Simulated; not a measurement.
System: GdThN₂, space group R-3m (No. 166), 4 atoms in the cell, GdThN2 type.

Space group R-3m:H (No. 166). a = 3.569 Å, b = 3.569 Å, c = 17.370 Å, α = 90.00°, β = 90.00°, γ = 120.00°
| atom | site | symmetry | x | y | z |
| --- | --- | --- | --- | --- | --- |
| Gd | 3b | -3m | 0.6667 | 0.3333 | 0.8333 |
| N | 6c | 3m | 0.0000 | 0.0000 | 0.7501 |
| Th | 3a | -3m | 0.0000 | 0.0000 | 0.0000 |

Level of theory: DFT PBEsol, scalar-relativistic, plane waves, PAW, spin-polarised, 10×10×10 k mesh, 420 eV cutoff, Gaussian smearing of 0.05 eV.

Predict the main features of the density of states.

It is a metal. The density of states at the Fermi level is about 1.3 per eV and cell (mean within 0.25 eV), or 0.32 per atom. By projected weight, the states within 0.3 eV of the Fermi level are Th 6d (30 %), Gd 5d (30 %) and Th 5f (20 %). At the Fermi level spin up gives about 0.57 and spin down about 0.73 states per eV, a polarisation (up − down)/(up + down) of about −0.1. The two spin channels differ: the cell has a net moment of 7.0 μB, with spin up in the majority.

Spin-orbit coupling is left out, which matters for Th and Gd.

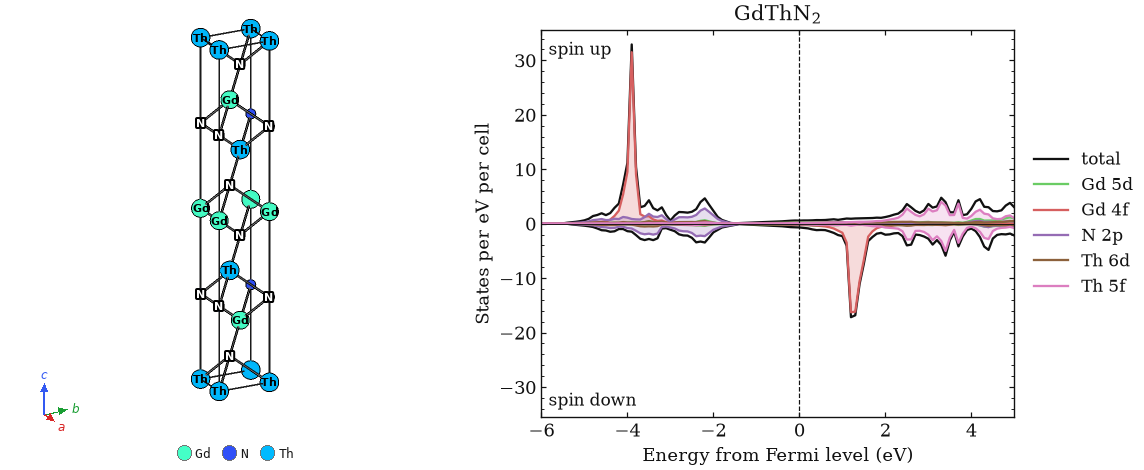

Density of states, beside the structure. Energies are counted from the Fermi level. The partial curves are projected on Löwdin-orthogonalised atomic shells. Spin-down states are drawn negative.

Cost: a run of the calculation behind this (4 atoms in its input, 2 SCF iterations) took 35 s on 4 threads (processor not recorded). The command was `dft run input.yaml --threads 4 --pin off --max-ram 4096MiB --backend cpu --events-out ev --progress --plain --runs-dir out`. The program was a development build.
